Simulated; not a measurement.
# Structure: 1T-PtSSe 5 layers

1T-PtSSe 5 layers; a = 3.666 Å in the plane. This is the relaxed structure, by PBE with D3(BJ) dispersion.

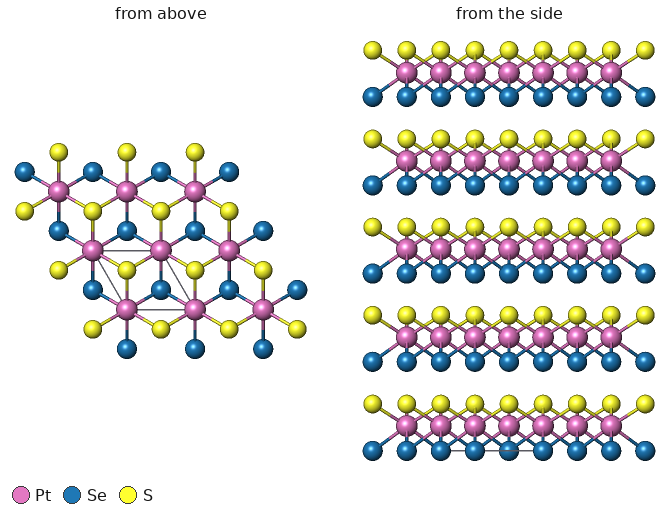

Five layers lie on one another. The gap between them, from the highest nuclei of one to the lowest of the next, measures 2.24, 2.26 or 2.27 Å, and no bonds cross it. The closest atoms on its two sides are 3.10 Å apart. Each Pt has three Se and three S neighbours, 2.42–2.51 Å away, at the corners of a distorted octahedron. Seen from above, the upper and lower neighbours of Pt show at different places, turned by about 60°, which tells the octahedron from a prism.

Measured cost: 19 min on 4 threads of Arm Neoverse V1, shared host (cell relaxation, PBE-D3(BJ), PtSeS, 15 atoms, k-mesh 12×12×1, cutoff 420 eV).
